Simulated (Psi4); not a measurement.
# SO2F2 (sulfuryl fluoride) at B2PLYP/6-311+G(d,p) (density fitting for correlation)

What is the vertical singlet–triplet gap of SO2F2 (sulfuryl fluoride) at B2PLYP/6-311+G** (density fitting for correlation)? 

The results are computed with Psi4 1.11.

2 further runs of the same task are left out: 2 set aside as unsound or not needed.

### 1 The structure to begin with

SO2F2: 5 atoms, total charge 0, spin state singlet. SMILES: `O=S(=O)(F)F`. Geometry: relaxed at PBE0-D4/def2-TZVP.

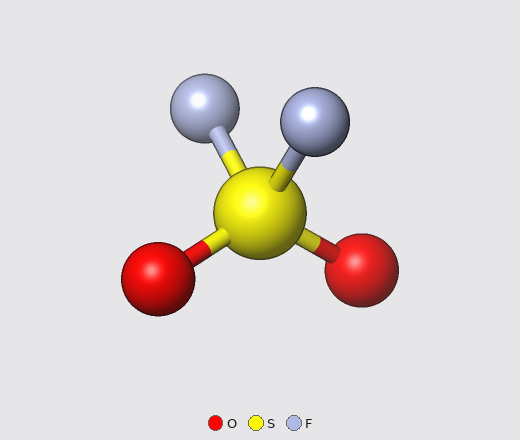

Viewed from a chosen angle; oxygen red, sulfur yellow, fluorine light blue.

### 2 The energy at B2PLYP/6-311+G(d,p) (density fitting for correlation)

The input, f2o2s.xyz:

```xyz
5
F2O2S
O     -0.388200    -0.151100     1.421700
S      0.070900    -0.096900     0.095900
O      1.129600    -0.862200    -0.418700
F     -1.140900    -0.267600    -0.837400
F      0.328600     1.377800    -0.261400
```

The input, run.py:

```python
import numpy as np
from ase.calculators.psi4 import Psi4
from ase.io import read

mol = read('f2o2s.xyz')
calc = Psi4(atoms=mol, method='b2plyp', basis='6-311+G**', memory='1600MB', num_threads=1, charge=0, multiplicity=1, label='f2o2s')
calc.psi4.set_options({'puream': True, 'e_convergence': 1e-09, 'd_convergence': 1e-08, 'scf_type': 'pk', 'dft_radial_points': 99, 'dft_spherical_points': 590, 'num_frozen_docc': 9})
mol.calc = calc

print(f'energy: {mol.get_potential_energy():.6f} eV')
```

Launch:

```
$ python run.py
```

f2o2s.dat:

```text
[...]
  Running in c1 symmetry.
[...]
  Nuclear repulsion =  291.836081150759412
[...]
  Multiplicity = 1
[...]
  Nalpha       = 25
  Nbeta        = 25
[...]
    Number of basis functions: 118
[...]
   @RKS iter   1:  -747.37591480040635    7.40271e-01   7.80223e-03 ADIIS/DIIS
[...]
   @RKS iter  11:  -747.65780406876934   -3.70619e-11   9.02541e-09 DIIS
[...]
    Orbital Energies [Eh]
    ---------------------
    Doubly Occupied:
       1A    -90.518433     2A    -25.470979     3A    -25.470958
       4A    -19.804897     5A    -19.804874     6A     -8.697530
       7A     -6.547195     8A     -6.546212     9A     -6.543606
      10A     -1.560843    11A     -1.485256    12A     -1.336750
      13A     -1.264241    14A     -0.860615    15A     -0.768382
      16A     -0.702398    17A     -0.694246    18A     -0.641419
      19A     -0.639346    20A     -0.609870    21A     -0.580543
      22A     -0.529693    23A     -0.518487    24A     -0.473594
      25A     -0.458038
[...]
  @RKS Final Energy:  -747.65780406876934
   => Energetics <=
    Nuclear Repulsion Energy =            291.8360811507594121
    One-Electron Energy =               -1612.0152659192876854
    Two-Electron Energy =                 603.1046478654045586
    DFT Exchange-Correlation Energy =     -30.5832671656455126
    Empirical Dispersion Energy =           0.0000000000000000
    VV10 Nonlocal Energy =                  0.0000000000000000
    Total Energy =                       -747.6578040687693374
[...]
 Multipole Moments:
 ------------------------------------------------------------------------------------
     Multipole            Electronic (a.u.)      Nuclear  (a.u.)        Total (a.u.)
 ------------------------------------------------------------------------------------
 L = 1.  Multiply by 2.5417464519 to convert [e a0] to [Debye]
 Dipole X            :         -0.9290382            0.7479968           -0.1810414
 Dipole Y            :          1.2696829           -1.0223140            0.2473689
 Dipole Z            :         -1.2569332            1.0118444           -0.2450887
 Magnitude           :                                                    0.3924740
[...]
```

On the terminal:

```text
energy: -20353.453248 eV
```

It took 23 s on 1 thread of Intel Xeon Platinum 8259CL at 2.50GHz (Skylake/Cascade Lake), shared host; peak memory 0.71 GiB.

### 3 The triplet, same level

The input, input.inp:

```
memory 1.6 GB

molecule molecule1 {
  0 3
  O     -0.73359168    -0.28553762     2.68662363
  S      0.13398158    -0.18311446     0.18122474
  O      2.13463463    -1.62932186    -0.79122833
  F     -2.15598854    -0.50569071    -1.58245666
  F      0.62096400     2.60366465    -0.49397441
  units au
  symmetry c1
}

set globals {
  basis                6-311+G**
  reference            uks
  puream               true
  e_convergence        1e-09
  d_convergence        1e-08
  scf_type             pk
  dft_radial_points    99
  dft_spherical_points 590
  num_frozen_docc      9
  maxiter              100
}

E, wfn = energy('b2plyp', return_wfn=True)
```

Launch:

```
$ psi4 input.inp input.out -n 1
```

input.out:

```text
[...]
  Running in c1 symmetry.
[...]
  Nuclear repulsion =  291.836081374620960
[...]
  Multiplicity = 3
[...]
  Nalpha       = 26
  Nbeta        = 24
[...]
    Number of basis functions: 118
[...]
   @UKS iter   1:  -747.17482542304947    9.41361e-01   6.03181e-03 ADIIS/DIIS
[...]
   @UKS iter  23:  -747.35500102094090   -2.86491e-11   4.22904e-09 DIIS
[...]
   @S^2 Observed:                2.030852993E+00
[...]
    Orbital Energies [Eh]
    ---------------------
    Alpha Occupied:
       1A    -90.497190     2A    -25.453092     3A    -25.452992
       4A    -19.885171     5A    -19.885033     6A     -8.685112
       7A     -6.529649     8A     -6.528207     9A     -6.527646
      10A     -1.563644    11A     -1.479427    12A     -1.402996
      13A     -1.353807    14A     -0.880978    15A     -0.773151
      16A     -0.752652    17A     -0.723248    18A     -0.654530
      19A     -0.640786    20A     -0.639366    21A     -0.614547
      22A     -0.606339    23A     -0.565330    24A     -0.560590
      25A     -0.534965    26A     -0.146368
    Alpha Virtual:
[...]
  @UKS Final Energy:  -747.35500102094090
   => Energetics <=
    Nuclear Repulsion Energy =            291.8360813746209601
    One-Electron Energy =               -1611.1844886454841799
    Two-Electron Energy =                 602.5632444507339187
    DFT Exchange-Correlation Energy =     -30.5698382008116347
    Empirical Dispersion Energy =           0.0000000000000000
    VV10 Nonlocal Energy =                  0.0000000000000000
    Total Energy =                       -747.3550010209409038
[...]
 Multipole Moments:
 ------------------------------------------------------------------------------------
     Multipole            Electronic (a.u.)      Nuclear  (a.u.)        Total (a.u.)
 ------------------------------------------------------------------------------------
 L = 1.  Multiply by 2.5417464519 to convert [e a0] to [Debye]
 Dipole X            :         -0.7493537            0.7479968           -0.0013569
 Dipole Y            :          1.0227598           -1.0223140            0.0004458
 Dipole Z            :         -1.0123140            1.0118444           -0.0004696
 Magnitude           :                                                    0.0015034
[...]
```

Run time: 60 s. Hardware: 1 thread of Intel Xeon Platinum 8259CL at 2.50GHz (Skylake/Cascade Lake), shared host; peak memory 0.7 GiB.

### 4 Outcome

At B2PLYP/6-311+G** (density fitting for correlation), 9 core orbitals frozen:

| quantity | value |
| --- | --- |
| singlet: total energy | -747.97562 Eh |
| singlet: HOMO energy (SCF part's orbitals) | -12.46 eV |
| singlet: LUMO energy (SCF part's orbitals) | 0.28 eV |
| singlet: HOMO–LUMO gap (SCF part's orbitals) | 12.75 eV |
| triplet: total energy | -747.68064 Eh |
| triplet: HOMO energy (SCF part's orbitals) (highest over α and β) | -3.98 eV |
| triplet: ⟨S²⟩ | 2.031 |
| vertical energy of the triplet above the singlet | 8.027 eV |

What this shows: At this shape the triplet lies 8.03 eV (774 kJ/mol) above the singlet.
